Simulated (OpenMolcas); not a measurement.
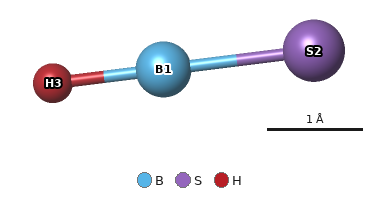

Fig. 1: The structure as given in the input (ball-and-stick view, seen at an oblique angle; atoms are numbered from 1 in the order of the input).

**Single-point calculation, with input and output: BHS (part 1 of 2)**

BHS (hydrogen boron sulfide), SMILES B=S, computed with MC-PDFT (trevPBE)/ANO-R1, sfX2C (OpenMolcas 26.06).

The geometry comes from this level: PBE0-D4/def2-TZVP.

Log
```
--- Start Module: gateway ---

                                              &GATEWAY

                       available to each process: 1.9 GB of memory, 1 thread

++    Symmetry information:
      ---------------------

                    Character Table for C1

                             E
                    a        1  x, y, xy, Rz, z, xz, Ry, yz, Rx, I
--

++    Basis set information:
      ----------------------

      Basis set label: B.ANO-R...3S2P1D.

      Electronic valence basis set:
      ------------------
      Associated Effective Charge   5.000000 au
      Associated Actual Charge      5.000000 au
      Nuclear Model: Finite nucleus - Gaussian distribution
        Gaussian exponent, Xi/bohr**(-2):  7.11787E+08

      Shell  nPrim  nBasis  Cartesian Spherical Contaminant
         s      12       3        X
         p       7       2        X
         d       3       1                 X

      Basis set label: S.ANO-R...4S3P1D.

      Electronic valence basis set:
      ------------------
      Associated Effective Charge  16.000000 au
      Associated Actual Charge     16.000000 au
      Nuclear Model: Finite nucleus - Gaussian distribution
        Gaussian exponent, Xi/bohr**(-2):  4.04080E+08

      Shell  nPrim  nBasis  Cartesian Spherical Contaminant
         s      17       4        X
         p      11       3        X
         d       7       1                 X

      Basis set label: H.ANO-R...2S1P.

      Electronic valence basis set:
      ------------------
      Associated Effective Charge   1.000000 au
      Associated Actual Charge      1.000000 au
      Nuclear Model: Finite nucleus - Gaussian distribution
        Gaussian exponent, Xi/bohr**(-2):  2.12482E+09

      Shell  nPrim  nBasis  Cartesian Spherical Contaminant
         s       7       2        X
         p       4       1        X
--

++    Molecular structure info:
      -------------------------

                    ************************************************
                    **** Cartesian Coordinates / bohr, angstrom ****
                    ************************************************

     Center  Label                x              y              z                     x              y              z
        1      B1              -0.073057      -0.027514       0.254641             -0.038660      -0.014560       0.134750
        2      S2               0.754322       0.278999      -2.632937              0.399170       0.147640      -1.393290
        3      H3              -0.681265      -0.251485       2.378277             -0.360510      -0.133080       1.258530

                    ***************************************
                    *    InterNuclear Distances / bohr    *
                    ***************************************

               1 B1            2 S2            3 H3
    1 B1       0.000000
    2 S2       3.019372        0.000000
    3 H3       2.220340        5.239712        0.000000

                    *******************************************
                    *    InterNuclear Distances / angstrom    *
                    *******************************************

               1 B1            2 S2            3 H3
    1 B1       0.000000
    2 S2       1.597783        0.000000
    3 H3       1.174954        2.772736        0.000000
--

            Nuclear Potential Energy             31.80108482 au

--- Stop Module: gateway /rc=_RC_ALL_IS_WELL_ ---

--- Start Module: seward ---

                                              &SEWARD

                       available to each process: 1.9 GB of memory, 1 thread

               SEWARD will generate:
                  Multipole Moment integrals up to order  2
                  Kinetic Energy integrals
                  Nuclear Attraction integrals (finite nuclei - Gaussian type)
                  One-Electron Hamiltonian integrals
                  Velocity integrals
                  Relativistic X2C integrals
                  Orbital angular momentum around (  0.5144   0.1901  -1.7954 )
                  Velocity quadrupole around (  0.5144   0.1901  -1.7954 )
                  Atomic mean-field integrals
                  Two-Electron Repulsion integrals

                   Integrals are discarded if absolute value <: 1.00E-14
                   Integral cutoff threshold is set to       <: 1.00E-16

            Nuclear Potential Energy             31.80108482 au

      Basis set specifications :
      Symmetry species         a
      Basis functions           37

--- Stop Module: seward /rc=_RC_ALL_IS_WELL_ ---
--- Module seward spent 1 second ---

--- Start Module: rasscf ---

                                              &RASSCF

                       available to each process: 1.9 GB of memory, 1 thread

      Header of the ONEINT file:
      --------------------------

      OrdInt status: non-squared

      Cartesian coordinates in angstrom:
      -----------------------------------------------------
      No.  Label        X            Y            Z
      -----------------------------------------------------
       1   B1        -0.03866000  -0.01456000   0.13475000
       2   S2         0.39917000   0.14764000  -1.39329000
       3   H3        -0.36051000  -0.13308000   1.25853000
      -----------------------------------------------------
      Nuclear repulsion energy =   31.80108482

++    Wave function specifications:
      -----------------------------

      Number of closed shell electrons          12
      Number of electrons in active shells      10
      Max number of holes in RAS1 space          0
      Max nr of electrons in RAS3 space          0
      Number of inactive orbitals                6
      Number of active orbitals                 10
      Number of secondary orbitals              21
      Spin quantum number                      0.0
      State symmetry                             1
--

++    Orbital specifications:
      -----------------------

      Symmetry species                           1
                                                 a
      Frozen orbitals                            0
      Inactive orbitals                          6
      Active orbitals                           10
      RAS1 orbitals                              0
      RAS2 orbitals                             10
      RAS3 orbitals                              0
      Secondary orbitals                        21
      Deleted orbitals                           0
      Number of basis functions                 37
--

++    CI expansion specifications:
      ----------------------------

      Number of CSFs                         19404
      Number of spin combinations            31878
      Number of determinants                 63504
      Number of root(s) required                 1
      Root chosen for geometry opt.              1
      CI root used                               1

      highest root included in the CI            1
      max. size of the explicit Hamiltonian    200
--

++    Optimization specifications:
      ----------------------------

      RASSCF algorithm: Conventional
      Maximum number of macro iterations       200
      Maximum number of SX iterations          100
      Threshold for RASSCF energy            1.000E-08
      Threshold for max MO rotation          1.000E-01
      Threshold for max BLB element          1.000E-04
      Level shift parameter                  5.000E-01
      Make Quasi-Newton update
--

      The MO-coefficients are taken from the file:
      step2.RasOrb
      Title: RASSCF average (pseudo-natural) orbitals

      Total molecular charge    0.00

      ************************************************************************************************************************
      *                                            Wave function control section                                             *
      ************************************************************************************************************************

                                         RASSCF iterations: Energy and convergence statistics
                                         ----------------------------------------------------
```

Run time: the OpenMolcas run behind this (3 atoms in its input) took 12 s of wall time on one thread of Arm Neoverse V1. Launch command: `pymolcas step11.input > step11.log`. The host was shared with other jobs, which can slow a run.
